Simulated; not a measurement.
# A breaking trace: 1,4-phenylene with thiolate ends, between Au (111) faces with adatoms, part 3 of 5

Wanted: the geometry, energy and conductance at each step of a pull.

DFT PBE, plane waves, PAW; relaxation of a junction, electrodes held but for their tips (the session's first sound run).

So far, conductance of the junction (G₀): step 3 (the open system, displacement -1.2 Å) 0.659.

### 5. Transmission, displacement -0.6 Å

This step: DFT PBE, plane waves, PAW; transmission of a junction between electrodes.

The transmission is computed for this geometry in the same way.

The input, input.yaml:

```yaml
crystal:
  lattice:
    - [8.8246926292, 0.0, 0.0]
    - [4.4123463146, 7.6424079975, 0.0]
    - [0.0, 0.0, 21.8059468315]
  atoms:
    - { symbol: Au, position: [0.833333333, 0.833333333, 0.0] }
    - { symbol: Au, position: [0.833333333, 0.166666667, 0.0] }
    - { symbol: Au, position: [0.833333333, 0.5, 0.0] }
    - { symbol: Au, position: [0.166666667, 0.833333333, 0.0] }
    - { symbol: Au, position: [0.166666667, 0.166666667, 0.0] }
    - { symbol: Au, position: [0.166666667, 0.5, 0.0] }
    - { symbol: Au, position: [0.5, 0.833333333, 0.0] }
    - { symbol: Au, position: [0.5, 0.166666667, 0.0] }
    - { symbol: Au, position: [0.5, 0.5, 0.0] }
    - { symbol: Au, position: [0.944444444, 0.944444444, 0.110143216] }
    - { symbol: Au, position: [0.944444444, 0.277777778, 0.110143216] }
    - { symbol: Au, position: [0.944444444, 0.611111111, 0.110143216] }
    - { symbol: Au, position: [0.277777778, 0.944444444, 0.110143216] }
    - { symbol: Au, position: [0.277777778, 0.277777778, 0.110143216] }
    - { symbol: Au, position: [0.277777778, 0.611111111, 0.110143216] }
    - { symbol: Au, position: [0.611111111, 0.944444444, 0.110143216] }
    - { symbol: Au, position: [0.611111111, 0.277777778, 0.110143216] }
    - { symbol: Au, position: [0.611111111, 0.611111111, 0.110143216] }
    - { symbol: Au, position: [0.055555556, 0.055555556, 0.220286433] }
    - { symbol: Au, position: [0.055555556, 0.388888889, 0.220286433] }
    - { symbol: Au, position: [0.055555556, 0.722222222, 0.220286433] }
    - { symbol: Au, position: [0.388888889, 0.055555556, 0.220286433] }
    - { symbol: Au, position: [0.388888889, 0.388888889, 0.220286433] }
    - { symbol: Au, position: [0.388888889, 0.722222222, 0.220286433] }
    - { symbol: Au, position: [0.722222222, 0.055555556, 0.220286433] }
    - { symbol: Au, position: [0.722222222, 0.388888889, 0.220286433] }
    - { symbol: Au, position: [0.722222222, 0.722222222, 0.220286433] }
    - { symbol: Au, position: [0.4984096358, 0.49120088, 0.3178312546] }
    - { symbol: S, position: [0.5399383212, 0.2686245688, 0.3844557072] }
    - { symbol: C, position: [0.5174570948, 0.3963230892, 0.4489614689] }
    - { symbol: C, position: [0.6664579878, 0.3868272592, 0.4768238908] }
    - { symbol: C, position: [0.6480839763, 0.4900548607, 0.5269894276] }
    - { symbol: C, position: [0.4801947681, 0.6049333532, 0.5511376581] }
    - { symbol: C, position: [0.3311512399, 0.6146020973, 0.5232558126] }
    - { symbol: C, position: [0.3495970793, 0.51130051, 0.4731072703] }
    - { symbol: S, position: [0.457690371, 0.7324539069, 0.6156619484] }
    - { symbol: H, position: [0.795326083, 0.2981639513, 0.4578115628] }
    - { symbol: H, position: [0.7622457257, 0.4837423711, 0.5487817572] }
    - { symbol: H, position: [0.202304393, 0.7036082862, 0.5422137819] }
    - { symbol: H, position: [0.2353522109, 0.5177593161, 0.4513415141] }
    - { symbol: Au, position: [0.5015594438, 0.5087424185, 0.682165846] }
    - { symbol: Au, position: [0.277777778, 0.277777778, 0.779713567] }
    - { symbol: Au, position: [0.277777778, 0.611111111, 0.779713567] }
    - { symbol: Au, position: [0.277777778, 0.944444444, 0.779713567] }
    - { symbol: Au, position: [0.611111111, 0.277777778, 0.779713567] }
    - { symbol: Au, position: [0.611111111, 0.611111111, 0.779713567] }
    - { symbol: Au, position: [0.611111111, 0.944444444, 0.779713567] }
    - { symbol: Au, position: [0.944444444, 0.277777778, 0.779713567] }
    - { symbol: Au, position: [0.944444444, 0.611111111, 0.779713567] }
    - { symbol: Au, position: [0.944444444, 0.944444444, 0.779713567] }
    - { symbol: Au, position: [0.388888889, 0.388888889, 0.889856784] }
    - { symbol: Au, position: [0.388888889, 0.722222222, 0.889856784] }
    - { symbol: Au, position: [0.388888889, 0.055555556, 0.889856784] }
    - { symbol: Au, position: [0.722222222, 0.388888889, 0.889856784] }
    - { symbol: Au, position: [0.722222222, 0.722222222, 0.889856784] }
    - { symbol: Au, position: [0.722222222, 0.055555556, 0.889856784] }
    - { symbol: Au, position: [0.055555556, 0.388888889, 0.889856784] }
    - { symbol: Au, position: [0.055555556, 0.722222222, 0.889856784] }
    - { symbol: Au, position: [0.055555556, 0.055555556, 0.889856784] }
kpoints:
  mp_grid: { grid: [4, 4, 1] }
scf:
  occupations: { method: fermi_dirac, width: 0.1 }
hamiltonian:
  xc: pbe
output:
  transmission:
    leads: [[50, 8]]
    e_range: [-0.42, 0.42]
    de: 0.035
    kmesh: [4, 4]
  write_potential: true
  write_density: true
  volumetric_format: npy
```

Command:

```sh
dft run input.yaml --threads 16 --pin off --max-ram 61440MiB --backend cuda --events-out ev --progress --plain --runs-dir out --max-vram 78GiB
```

Numbers of over 12 decimals in the logs are rounded to 6 here.

Output:

```text
[...]
Crystal: 59 atoms, lattice volume = 1470.635 Å³
Basis set: ecut = 420 eV, 28795 PW (Γ)
Bands: 560, of which v1, the nominal top of the filled ones, is band 467 counted from 1 (466 counted from 0)
Symmetry: 1 space group operations
[...]
k-points: 10 of 16 (time reversal used)
[...]
SCF iter   1: F=—  HF=-621384.792892 eV  |F-HF|=—  |Δ(HF+E_count)|=         —  Δρ=4.28e-3  dr2=6.44e0  ethr=1.77e-3  ⟨swp⟩=6.0  Hψ=21103  notcnv=0  defer=278
[...]
SCF iter   8: F=-621384.524115 eV  HF=-621384.524115 eV  |F-HF|=2.56e-9  |Δ(HF+E_count)|=   1.44e-7  Δρ=1.62e-6  dr2=3.99e-8  ethr=1.07e-11  ⟨swp⟩=12.7  Hψ=23843  notcnv=0
SCF 1 converged in 8 iterations: F = -621384.524115 eV  dr2 = 3.99e-8
[...]
transmission: 33 of 330 steps passed
transmission: 70 of 330 steps passed
[...]
transmission: 330 of 330 steps passed
[...]
SCF converged after 8 iterations
[...]
--- Transmission ---
  basis      : 595 plane waves across, 33 finite elements along
  points     : 10, standing for a mesh of 4 x 4
  on the GPU : 10 of these points
[...]
filled         : 47.4 meV under the level at which it is neutral
    channels       : 7.687500e0 a spin
[...]
junction   : crystal 0 to crystal 0, 0.50 to 19.91 Å
    transmission   : 5.226278e-1 a spin
[...]
resistance     : 1.5529e-2 Ω µm² beyond half of each lead's own
```

Wall time 2.7 min (1 × NVIDIA GB200 with 16 threads of Arm Neoverse V2, shared host); peak memory 9 GiB; 20 min of CPU time.

Numbers from this step:

- energy at zero smearing: -621384.2445 eV
- transmission at the Fermi level (a spin, zone mean): 0.5226
- potential step in the lower lead: 38.9 meV
- conductance of the junction: 0.5222 G₀
- conductance of the bulk lead, a 3×3 cell, mean over the mesh: 7.643 G₀

Transmission, one spin against energy, zero at the Fermi level:

```tsv
energy (eV)	transmission, one spin
-0.420	0.922
-0.350	0.854
-0.280	0.771
-0.210	0.737
-0.175	0.665
-0.105	0.619
-0.035	0.552
0.000	0.523
0.035	0.498
0.105	0.445
0.175	0.367
0.210	0.337
0.280	0.308
0.350	0.446
0.385	0.490
0.420	0.460
```

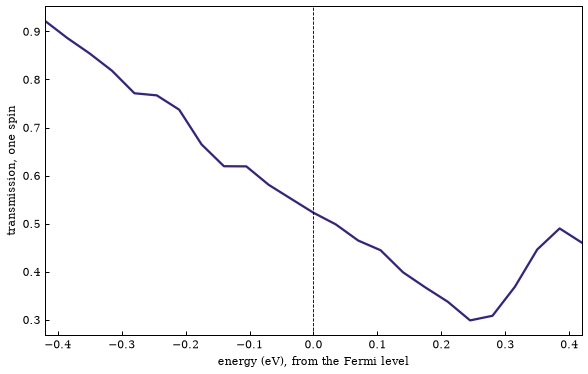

Transmission, one spin against energy.

The conductance is 0.522 G₀. The conductance is 0.79 times that of the last run that gave one. The lead's Hamiltonian steps by 38.9 meV, which the program calls too much for a lead. The largest term of the program's error estimate is 30 %, from the k-mesh.

### 6. Relaxation of the scattering region, displacement 0 Å

This step: DFT PBE, plane waves, PAW; relaxation of a junction, electrodes held but for their tips.

The electrodes are moved to a displacement of 0 Å, starting from the last relaxed geometry, with the added length put in thirds behind each tip atom and into one gap between the tips; the free atoms then relax.

The cell differs from the one that the last finished run ended in (c 21.806 → 22.406 Å).

The input, input.yaml:

```yaml
crystal:
  lattice:
    - [8.8246926292, 0.0, 0.0]
    - [4.4123463146, 7.6424079975, 0.0]
    - [0.0, 0.0, 22.4059468315]
  atoms:
    - { symbol: Au, position: [0.833333333, 0.833333333, 0.0] }
    - { symbol: Au, position: [0.833333333, 0.166666667, 0.0] }
    - { symbol: Au, position: [0.833333333, 0.5, 0.0] }
    - { symbol: Au, position: [0.166666667, 0.833333333, 0.0] }
    - { symbol: Au, position: [0.166666667, 0.166666667, 0.0] }
    - { symbol: Au, position: [0.166666667, 0.5, 0.0] }
    - { symbol: Au, position: [0.5, 0.833333333, 0.0] }
    - { symbol: Au, position: [0.5, 0.166666667, 0.0] }
    - { symbol: Au, position: [0.5, 0.5, 0.0] }
    - { symbol: Au, position: [0.944444444, 0.944444444, 0.107193734] }
    - { symbol: Au, position: [0.944444444, 0.277777778, 0.107193734] }
    - { symbol: Au, position: [0.944444444, 0.611111111, 0.107193734] }
    - { symbol: Au, position: [0.277777778, 0.944444444, 0.107193734] }
    - { symbol: Au, position: [0.277777778, 0.277777778, 0.107193734] }
    - { symbol: Au, position: [0.277777778, 0.611111111, 0.107193734] }
    - { symbol: Au, position: [0.611111111, 0.944444444, 0.107193734] }
    - { symbol: Au, position: [0.611111111, 0.277777778, 0.107193734] }
    - { symbol: Au, position: [0.611111111, 0.611111111, 0.107193734] }
    - { symbol: Au, position: [0.055555556, 0.055555556, 0.21438747] }
    - { symbol: Au, position: [0.055555556, 0.388888889, 0.21438747] }
    - { symbol: Au, position: [0.055555556, 0.722222222, 0.21438747] }
    - { symbol: Au, position: [0.388888889, 0.055555556, 0.21438747] }
    - { symbol: Au, position: [0.388888889, 0.388888889, 0.21438747] }
    - { symbol: Au, position: [0.388888889, 0.722222222, 0.21438747] }
    - { symbol: Au, position: [0.722222222, 0.055555556, 0.21438747] }
    - { symbol: Au, position: [0.722222222, 0.388888889, 0.21438747] }
    - { symbol: Au, position: [0.722222222, 0.722222222, 0.21438747] }
    - { symbol: Au, position: [0.498409636, 0.49120088, 0.318246379] }
    - { symbol: S, position: [0.539938321, 0.268624569, 0.383086721] }
    - { symbol: C, position: [0.517457095, 0.396323089, 0.445865109] }
    - { symbol: C, position: [0.666457988, 0.386827259, 0.472981414] }
    - { symbol: C, position: [0.648083976, 0.490054861, 0.530729789] }
    - { symbol: C, position: [0.480194768, 0.604933353, 0.554231364] }
    - { symbol: C, position: [0.33115124, 0.614602097, 0.518169954] }
    - { symbol: C, position: [0.349597079, 0.51130051, 0.469364319] }
    - { symbol: S, position: [0.457690371, 0.732453907, 0.617027784] }
    - { symbol: H, position: [0.795326083, 0.298163951, 0.454478209] }
    - { symbol: H, position: [0.762245726, 0.483742371, 0.551938551] }
    - { symbol: H, position: [0.202304393, 0.703608286, 0.545546457] }
    - { symbol: H, position: [0.235352211, 0.517759316, 0.44818142] }
    - { symbol: Au, position: [0.501559444, 0.508742419, 0.6817508] }
    - { symbol: Au, position: [0.277777778, 0.277777778, 0.78561253] }
    - { symbol: Au, position: [0.277777778, 0.611111111, 0.78561253] }
    - { symbol: Au, position: [0.277777778, 0.944444444, 0.78561253] }
    - { symbol: Au, position: [0.611111111, 0.277777778, 0.78561253] }
    - { symbol: Au, position: [0.611111111, 0.611111111, 0.78561253] }
    - { symbol: Au, position: [0.611111111, 0.944444444, 0.78561253] }
    - { symbol: Au, position: [0.944444444, 0.277777778, 0.78561253] }
    - { symbol: Au, position: [0.944444444, 0.611111111, 0.78561253] }
    - { symbol: Au, position: [0.944444444, 0.944444444, 0.78561253] }
    - { symbol: Au, position: [0.388888889, 0.388888889, 0.892806266] }
    - { symbol: Au, position: [0.388888889, 0.722222222, 0.892806266] }
    - { symbol: Au, position: [0.388888889, 0.055555556, 0.892806266] }
    - { symbol: Au, position: [0.722222222, 0.388888889, 0.892806266] }
    - { symbol: Au, position: [0.722222222, 0.722222222, 0.892806266] }
    - { symbol: Au, position: [0.722222222, 0.055555556, 0.892806266] }
    - { symbol: Au, position: [0.055555556, 0.388888889, 0.892806266] }
    - { symbol: Au, position: [0.055555556, 0.722222222, 0.892806266] }
    - { symbol: Au, position: [0.055555556, 0.055555556, 0.892806266] }
kpoints:
  mp_grid: { grid: [2, 2, 1] }
scf:
  occupations: { method: fermi_dirac, width: 0.1 }
hamiltonian:
  xc: pbe
relax:
  constraints:
    - { sites: [0, 1, 2, 3, 4, 5, 6, 7, 8, 9, 10, 11, 12, 13, 14, 15, 16, 17, 18, 19, 20, 21, 22, 23, 24, 25, 26, 41, 42, 43, 44, 45, 46, 47, 48, 49, 50, 51, 52, 53, 54, 55, 56, 57, 58] }
  f_tol: 0.05
  max_steps: 45
```

Output:

```text
[...]
Crystal: 59 atoms, lattice volume = 1511.100 Å³
Basis set: ecut = 420 eV, 29517 PW (Γ), exchange–correlation on 120×120×300 points (8 copies of the dense FFT grid, shifted against one another)
Bands: 560, of which v1, the nominal top of the filled ones, is band 467 counted from 1 (466 counted from 0)
Symmetry: 1 space group operations
[...]
k-points: 4
[...]
- { symbol: C, position: [0.349766, 0.519732, 0.471319] }
    - { symbol: S, position: [0.461312, 0.711114, 0.617971] }
    - { symbol: H, position: [0.795239, 0.304447, 0.456830] }
    - { symbol: H, position: [0.765076, 0.467096, 0.551223] }
    - { symbol: H, position: [0.204606, 0.695588, 0.542887] }
    - { symbol: H, position: [0.234504, 0.533441, 0.448472] }
[...]
- { symbol: Au, position: [0.722222222, 0.055556, 0.892806] }
    - { symbol: Au, position: [0.055556, 0.388889, 0.892806] }
    - { symbol: Au, position: [0.055556, 0.722222222, 0.892806] }
    - { symbol: Au, position: [0.055555556, 0.055556, 0.892806] }
[key lines of the parts left out:]
SCF converged after 3 iterations
```

It took 6.4 s on 1 × NVIDIA GB200 with 16 threads; peak memory 1.6 GiB; 20 s of CPU time.

The steps of the relaxation:

```tsv
step	energy less that of the first step (eV)	largest force component (eV/Å)
1	0.0000	3.5133
2	-0.9051	1.5274
3	-1.0769	0.6524
4	-1.1082	0.2666
5	-1.1134	0.0187
6	-1.1134	0.0186
```

The atoms that moved most (Å):

```tsv
atom	dx	dy	dz	length
Au28	0.015	0.015	-0.181	0.182
Au41	-0.013	-0.015	0.180	0.182
S36	-0.062	-0.163	0.021	0.176
S29	0.074	0.153	-0.027	0.172
H38	-0.048	-0.127	-0.016	0.137
H40	0.062	0.120	0.007	0.135
C34	-0.003	-0.036	0.123	0.128
C33	-0.035	-0.102	-0.028	0.111
```

The largest force component on a free atom ends at 0.019 eV/Å, under the limit of 0.05. 

### 7. Transmission, displacement 0 Å

This step: DFT PBE, plane waves, PAW; transmission of a junction between electrodes.

The transmission is computed for this geometry in the same way.

Edit input.yaml of step 6 so:

```diff
@@ -33,16 +33,16 @@
     - { symbol: Au, position: [0.722222222, 0.722222222, 0.21438747] }
-    - { symbol: Au, position: [0.498409636, 0.49120088, 0.318246379] }
-    - { symbol: S, position: [0.539938321, 0.268624569, 0.383086721] }
-    - { symbol: C, position: [0.517457095, 0.396323089, 0.445865109] }
-    - { symbol: C, position: [0.666457988, 0.386827259, 0.472981414] }
-    - { symbol: C, position: [0.648083976, 0.490054861, 0.530729789] }
-    - { symbol: C, position: [0.480194768, 0.604933353, 0.554231364] }
-    - { symbol: C, position: [0.33115124, 0.614602097, 0.518169954] }
-    - { symbol: C, position: [0.349597079, 0.51130051, 0.469364319] }
-    - { symbol: S, position: [0.457690371, 0.732453907, 0.617027784] }
-    - { symbol: H, position: [0.795326083, 0.298163951, 0.454478209] }
-    - { symbol: H, position: [0.762245726, 0.483742371, 0.551938551] }
-    - { symbol: H, position: [0.202304393, 0.703608286, 0.545546457] }
-    - { symbol: H, position: [0.235352211, 0.517759316, 0.44818142] }
-    - { symbol: Au, position: [0.501559444, 0.508742419, 0.6817508] }
+    - { symbol: Au, position: [0.4991689803, 0.4931033686, 0.3101627841] }
+    - { symbol: S, position: [0.538328175, 0.2886616659, 0.3818990732] }
+    - { symbol: C, position: [0.5168849364, 0.4083052171, 0.4468154247] }
+    - { symbol: C, position: [0.6666869197, 0.390104619, 0.4761022633] }
+    - { symbol: C, position: [0.6499707026, 0.4803867058, 0.5284136203] }
+    - { symbol: C, position: [0.482891677, 0.5916315511, 0.5529755073] }
+    - { symbol: C, position: [0.3331171884, 0.6099048585, 0.5236410528] }
+    - { symbol: C, position: [0.3497663473, 0.5197321799, 0.4713185437] }
+    - { symbol: S, position: [0.4613122752, 0.7111142167, 0.6179709894] }
+    - { symbol: H, position: [0.7952394091, 0.3044473544, 0.4568303741] }
+    - { symbol: H, position: [0.7650763272, 0.4670956017, 0.5512226545] }
+    - { symbol: H, position: [0.2046062437, 0.69558838, 0.542886909] }
+    - { symbol: H, position: [0.2345042865, 0.5334408029, 0.4484722738] }
+    - { symbol: Au, position: [0.5010216682, 0.5067634265, 0.6898045349] }
     - { symbol: Au, position: [0.277777778, 0.277777778, 0.78561253] }
@@ -66,3 +66,3 @@
 kpoints:
-  mp_grid: { grid: [2, 2, 1] }
+  mp_grid: { grid: [4, 4, 1] }
 scf:
@@ -71,6 +71,10 @@
   xc: pbe
-relax:
-  constraints:
-    - { sites: [0, 1, 2, 3, 4, 5, 6, 7, 8, 9, 10, 11, 12, 13, 14, 15, 16, 17, 18, 19, 20, 21, 22, 23, 24, 25, 26, 41, 42, 43, 44, 45, 46, 47, 48, 49, 50, 51, 52, 53, 54, 55, 56, 57, 58] }
-  f_tol: 0.05
-  max_steps: 45
+output:
+  transmission:
+    leads: [[50, 8]]
+    e_range: [-0.42, 0.42]
+    de: 0.035
+    kmesh: [4, 4]
+  write_potential: true
+  write_density: true
+  volumetric_format: npy
```

Output:

```text
[...]
Crystal: 59 atoms, lattice volume = 1511.100 Å³
Basis set: ecut = 420 eV, 29517 PW (Γ)
Bands: 560, of which v1, the nominal top of the filled ones, is band 467 counted from 1 (466 counted from 0)
Symmetry: 1 space group operations
[...]
k-points: 10 of 16 (time reversal used)
[...]
transmission: 340 of 340 steps passed
[...]
SCF converged after 8 iterations
[...]
--- Transmission ---
  basis      : 595 plane waves across, 34 finite elements along
  points     : 10, standing for a mesh of 4 x 4
  on the GPU : 10 of these points
[...]
filled         : 48.7 meV under the level at which it is neutral
    channels       : 7.687500e0 a spin
[...]
junction   : crystal 0 to crystal 0, 0.50 to 20.51 Å
    transmission   : 4.326622e-1 a spin
[...]
resistance     : 1.9107e-2 Ω µm² beyond half of each lead's own
```

Wall time 2.2 min (1 × NVIDIA GB200 with 16 threads); peak memory 11 GiB.

The transmission, one spin by energy, zero at the Fermi level:

```tsv
energy (eV)	transmission, one spin
-0.420	0.882
-0.315	0.713
-0.245	0.657
-0.140	0.538
-0.035	0.449
0.000	0.433
0.035	0.419
0.140	0.322
0.245	0.240
0.315	0.323
0.385	0.489
0.420	0.479
```

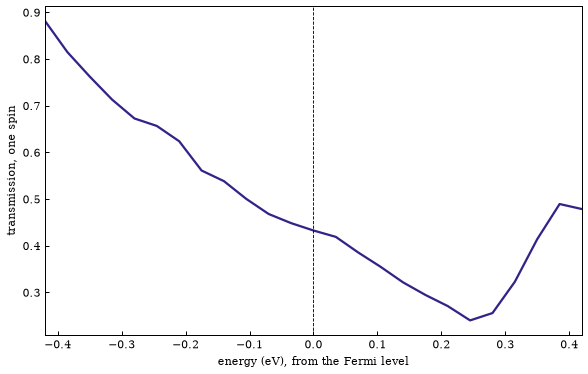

Transmission, one spin against energy.

The conductance is 0.430 G₀. The conductance is 0.82 times that of the last run that gave one. The lead's Hamiltonian steps by 38.9 meV, which the program calls too much for a lead. The largest term of the program's error estimate is 43 %, from the k-mesh.

(Continued in part 4 of 5.)

[Logs are printed without paths, hosts, clocks, repeated set-up lines and the standing remarks that a program may print on its own settings, such as how far it seeks lower states.]

[Hosts, paths, dates, database ids (printed as entryN), source tags and the programs' standing remarks are cut or masked in the printed files.]
